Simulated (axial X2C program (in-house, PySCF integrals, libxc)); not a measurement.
**Relativistic diatomic calculation for TaSi**

TaSi, single determinant with M_S = 3/2 and |Λ| = 1 (not the lowest found). Computed at this level: PBE0, spin-free X2C-1e, Ta dyall-cv3z, Si dyall-v3z (cores contracted) (axial X2C program (in-house, PySCF integrals, libxc)).

**Input file**
```
{"zs": [73, 14], "q": 0, "bas": ["dyall-cv3z", "dyall-v3z"], "levels": ["PBE0", "HF", "B3LYP"], "cc": true, "r0": 2.62, "thr": -1.0, "nmax": 90, "npts": 10, "nst": 2, "ntry": 6}
```

The line is the task of a batch: nuclear charges, charge, bases, the levels to run, a first guess of the distance and further settings. This report covers PBE0 without spin-orbit coupling. The log is that of the reference distance 2.44 Å.

Hardware: 1 thread of Arm Neoverse V1, 24 GiB of memory available, shared host.

Launched within a batch (the task file carries these settings):
```bash
python <driver script> task.json out
```

**Output**
```
spin-free X2C-1e  PBE0
basis functions 231  fitting functions 1204  grid points 5081
iter        total energy     max residual
   1     -15895.072325636     2.09e+00
   2     -15895.146646479     2.30e-03
   3     -15895.146583845     2.40e-03
   4     -15895.146675602     1.32e-03
   5     -15895.146692260     9.80e-04
   6     -15895.146707116     4.17e-04
   7     -15895.146709864     3.62e-05
   8     -15895.146709968     4.64e-05
   9     -15895.146710135     2.14e-05
  10     -15895.146710213     8.02e-06
  11     -15895.146710220     3.17e-06
  12     -15895.146710224     1.26e-06
  13     -15895.146710225     8.70e-07
converged
one-electron -22261.83730531  Coulomb 6486.42394121  exact exchange -83.96185589  xc functional -257.41866628  nuclear repulsion 221.64717605
```

**The points of the curve**

```
R (Å)    E (hartree)  dipole (D; origin at the first atom, positive when the second is positive)  highest filled (eV)  lowest empty (eV)
2.294  −15895.149330                                                                       −3.11                −5.11              −3.24
2.367  −15895.149332                                                                       −3.16                −5.00              −3.16
2.440  −15895.146710                                                                       −3.18                −4.91              −3.10
2.525  −15895.141454                                                                       −3.18                −4.85              −3.06
2.611  −15895.134792                                                                       −3.14                −4.83              −3.04
```

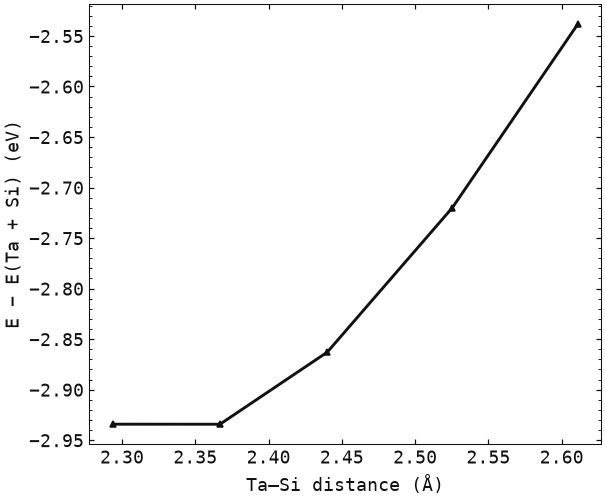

Energy at 5 bond lengths, for one set of occupations held fixed; the line joins the points. The lowest point is at 2.37 Å; the points are too few or too rough near it for spectroscopic constants. The lowest point lies 2.93 eV below Ta + Si.

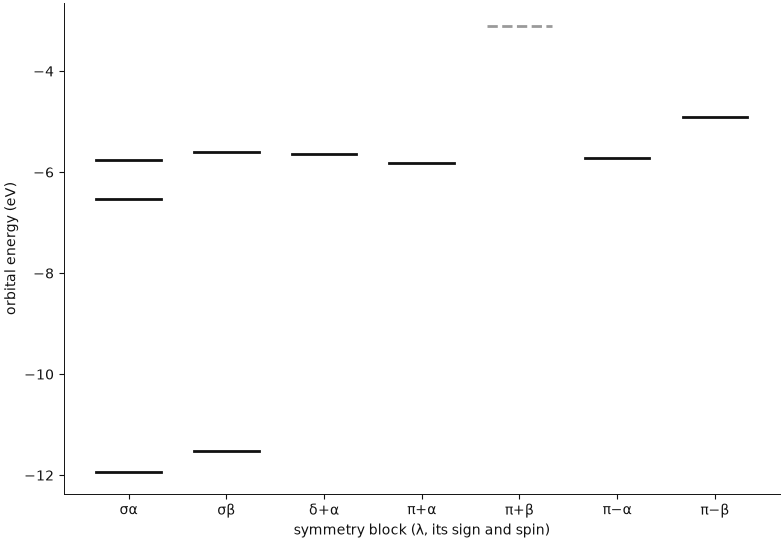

Orbital energies near the frontier at 2.44 Å, filled (solid) and empty (dashed); a label such as π−α means λ = −1 and α spin. The highest filled orbital (π−β; 53 % Si p, 35 % Ta d) lies at −4.91 eV, the lowest empty one (π+β; 53 % Si p, 35 % Ta d) at −3.10 eV.

**Summary**

- outcome: converged
- largest ⟨S²⟩ along the curve: 4.07
- wall time: 5.2 s

**Notes**

To bear in mind: 5 of the 10 points asked for were kept.
